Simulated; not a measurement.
## Electronic structure of CH$_{6}$ClFSi$_{2}$ (SMILES F[SiH2]C[SiH2]Cl) in real space

Input file:

```
crystal:
  periodic: [false, false, false]
  atoms:
    - {symbol: F, position_ang: [-2.790409, -0.889636, 0.264569]}
    - {symbol: Si, position_ang: [-1.446065, -0.535567, -0.530686]}
    - {symbol: C, position_ang: [-0.153592, 0.021346, 0.680737]}
    - {symbol: Si, position_ang: [1.500193, 0.473533, -0.040408]}
    - {symbol: Cl, position_ang: [2.776852, 1.058731, 1.464110]}
    - {symbol: H, position_ang: [-1.770733, 0.539855, -1.499048]}
    - {symbol: H, position_ang: [-1.015554, -1.760982, -1.246767]}
    - {symbol: H, position_ang: [0.003174, -0.778389, 1.413552]}
    - {symbol: H, position_ang: [-0.537587, 0.892653, 1.223357]}
    - {symbol: H, position_ang: [1.378683, 1.608335, -0.986057]}
    - {symbol: H, position_ang: [2.120338, -0.686879, -0.722760]}
basis:
  gaussian: {orbitals: def2-TZVPP}
hamiltonian: {xc: pbe0, dispersion: d4}
output: {orbitals: {seedname: orbitals}}
```

Run with:

```sh
dft run in.yaml --threads 4 --pin off --events-out ev --progress --plain --max-ram 10444MiB
```

Geometry: PBE0-D4/def2-TZVP.

Level of theory: RKS PBE0-D4/def2-TZVPP.

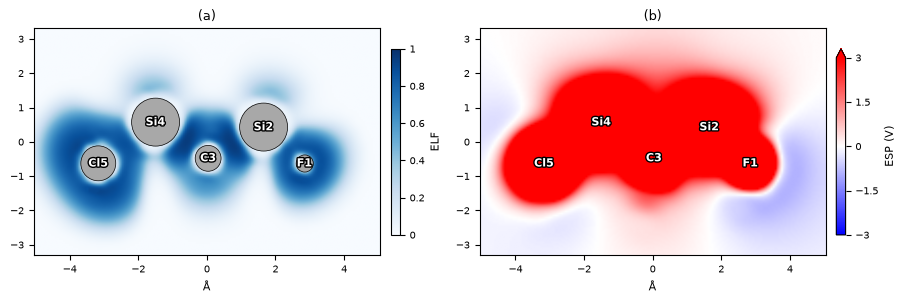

Figure 1. (a) ELF; (b) electrostatic potential on the plane of atoms Si2, C3 and Si4. Grey discs cover the atomic cores in the ELF map.

### Interpret the plot.

The section cuts through F, Si, C and Cl sites. Si–F (1.60 Å): the ELF peaks at about 0.85 in the valence shell of F, 0.6 Å from its nucleus, and is about 0.55 at the midpoint. C–Si (1.86 Å): the ELF peaks at about 0.95 between the atoms; a covalent bond. Si–Cl (2.06 Å): the ELF peaks at about 0.85 between the atoms: a polar covalent bond. The ELF also peaks beside Cl5 and F1, away from the bonds: lone-pair regions. In this plane, outside the dense part of the molecule, the potential is most negative (−0.9 V) near F1.

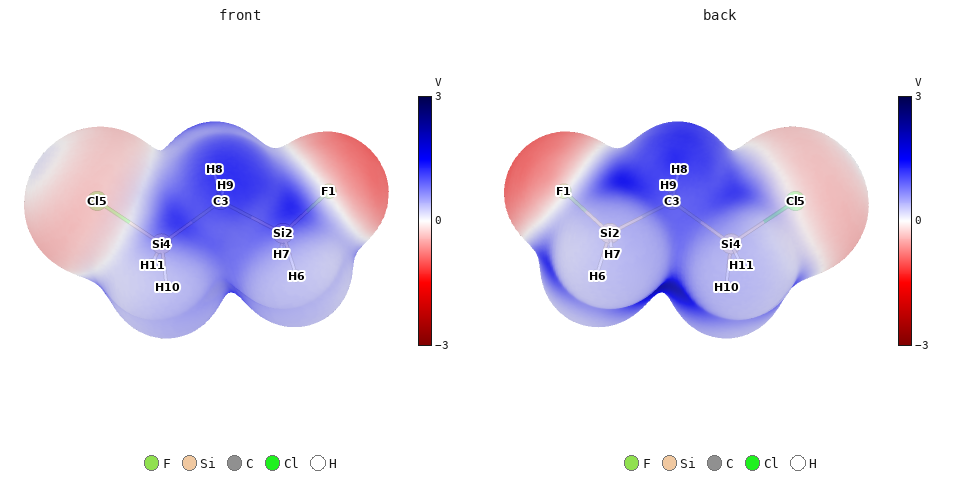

Figure 2. The molecular electrostatic potential painted on the density surface at 0.002 e/bohr³, seen from the front and from behind; the colour scale runs from red (negative) to blue (positive).

### Describe the electrostatic potential map.

The most negative region (about −0.9 V) lies over F1, the most positive (about +2.0 V) over Si2 and Si4.

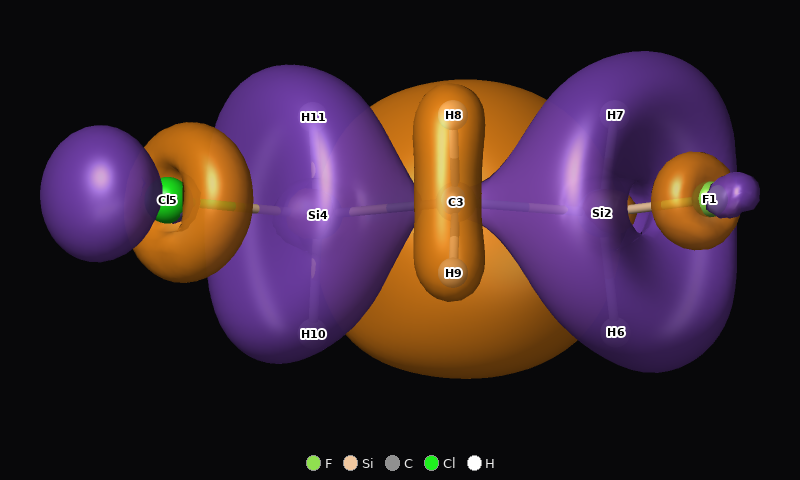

Figure 3. The LUMO at ±0.08 Å⁻³ᐟ² (orange and purple are the two phases), seen from one side.

### Where does this orbital lie, and at what energy?

Its weight (Hirshfeld) is mainly on Si2 (about 30 %), Si4 (about 30 %), Cl5 (about 10 %) and C3 (about 5 %). Its energy is −0.56 eV.

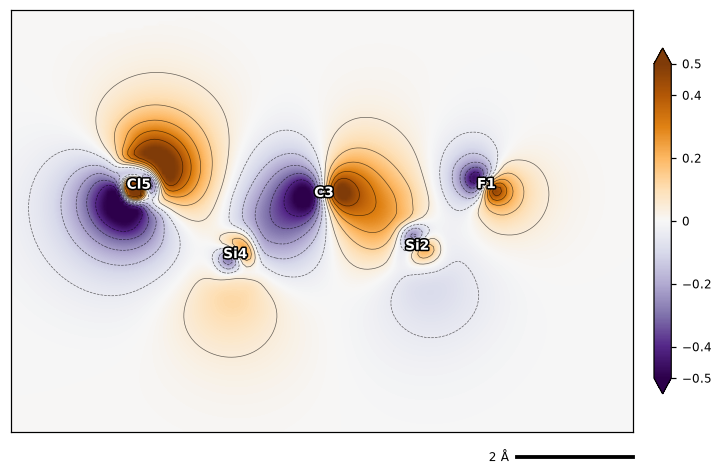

Figure 4. One frontier orbital on the plane of atoms F1, Si2 and C3 (values in Å⁻³ᐟ²; the overall sign is arbitrary).

### Which orbital is it: HOMO or LUMO?

The HOMO, at −8.89 eV. It lies mainly on Cl5 (about 50 %), C3 (about 20 %), Si4 (about 10 %) and Si2 (about 5 %).

Cost: a run of the PBE0-D4/def2-TZVPP single point behind this (11 atoms in its input) took 3.2 s of wall time on 4 threads of Arm Neoverse V2. The host was shared, and the program was a development build.
